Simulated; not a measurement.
```
CELL_PARAMETERS angstrom
4.24938 0.00000 0.00000
0.00000 4.24938 0.00000
0.00000 0.00000 7.59360
ATOMIC_POSITIONS crystal
Cd 0.50000 0.50000 0.00000
Rh 0.00000 0.00000 0.50000
Cl 0.00000 0.50000 0.30980
Cl 0.00000 0.50000 0.69020
Cl 0.50000 0.00000 0.30980
Cl 0.50000 0.00000 0.69020
Cl 0.00000 0.00000 0.00000
```

Space group P4/mmm; a cell that goes back to a database of computed crystals (as listed there, or changed since), not necessarily the ambient phase; started from the MgPPd5-123 prototype, which need not be the ambient phase; computed without spin polarisation.

Level of theory: DFT, r2SCAN+rVV10, plane waves, PAW.

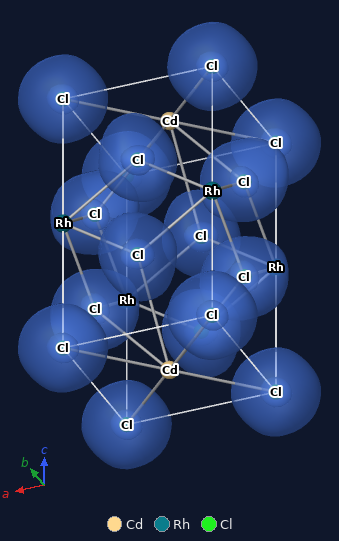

CdRhCl$_{5}$. Isosurface of the electron localisation function at 0.7 (blue), seen at an oblique angle. Core shells and regions of very low density are left out. Sticks mark near contacts.

Identify the bonds, lone pairs and shells in this picture.

The ELF exceeds this value in five regions wrapped around Cl (the valence shell of each), counted in one cell of 7 atoms. Any copies at cell faces, edges or corners count once. Along the contacts the grid gives the following. Rh–Cl (2.57 Å): the ELF peaks at about 0.85 in the valence shell of Cl, 0.7 Å from its nucleus, and drops to about 0.15 between the two atoms. Cd–Cl (3.00 Å): the ELF peaks at about 0.85 in the valence shell of Cl, 0.8 Å from its nucleus, and drops to about 0.05 between the two atoms; no localised pair shows between them.

Run time: the r2SCAN+rVV10 relaxation behind this (7 atoms in its input) needed 48 s of wall time on 4 threads of Arm Neoverse V2, with a peak memory of 0.95 GiB. The command was `dft run input.yaml --threads 4 --pin off --max-ram 4608MiB --backend cpu --events-out ev --progress --plain --runs-dir out`. The host was shared with other jobs. The program was a development build.
